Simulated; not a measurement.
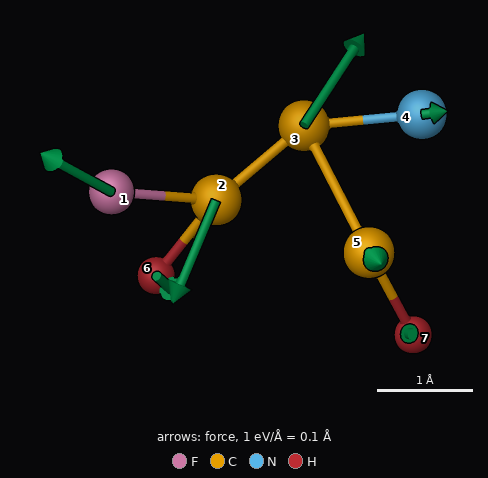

Starting geometry of C3H2FN with the computed forces as green arrows. Style: ball-and-stick. Shown face on.

The run was meant to prepare an end point of a later path (hydrogen shift) calculation, from a guessed geometry; whether the relaxed structure still is that end point isn't judged here.

The calculation used UKS B3LYP/STO-3G.

The input:
```yaml
crystal:
  periodic: [false, false, false]
  atoms:
    - { symbol: F, position_ang: [-2.1936, 0.0766, 0.074] }
    - { symbol: C, position_ang: [-1.0159, -0.3965, 0.2509] }
    - { symbol: C, position_ang: [-0.1863, -0.9584, -0.4723] }
    - { symbol: "N", position_ang: [1.0079, -0.9034, -0.8363] }
    - { symbol: C, position_ang: [0.5739, 0.3952, 0.1842] }
    - { symbol: H, position_ang: [-1.47348, -0.37479, 1.23996] }
    - { symbol: H, position_ang: [1.2238, 0.3554, 1.1073] }
magnetization:
  spin_polarized: true
basis:
  gaussian: { orbitals: STO-3G }
hamiltonian:
  xc: b3lyp
relax:
  f_tol: 0.02
  max_steps: 50
```

Launched with:
```bash
dft run input.yaml --threads 1 --pin off --max-ram 2048MiB --backend cpu --events-out ev --progress --plain --runs-dir out
```

> Is this structure relaxed? If not, where do the atoms go?

It isn't relaxed: the largest force vector, on C3, is 13.63 eV/Å. The final displacements follow the starting forces only in part (cosine between the two patterns 0.45). After 12 geometry steps the energy has fallen by 6.421 eV. The largest force component goes from 11 to 0.018 eV/Å. F1 moves most after the best rigid fit: 0.50 Å. By element the largest moves are F 0.50 Å, C 0.48 Å, N 0.47 Å, H 0.31 Å. Near-neighbour distances that change, for instance: C2–C3 1.236 → 1.752 Å, C2–C5 1.777 → 1.476 Å, N4–C5 1.708 → 1.501 Å, C3–C5 1.686 → 1.845 Å. New bonds form: C2–C5 (1.78 → 1.48 Å). Bond angles that change, for instance: C2–C3–N4 142.4° → 94.9°, F1–C2–H6 74.5° → 112.2°, F1–C2–C3 134.8° → 106.0°. The run took about 29 core-seconds on a shared host.

Limits of the set-up: STO-3G is a minimal basis, so the numbers are rough.
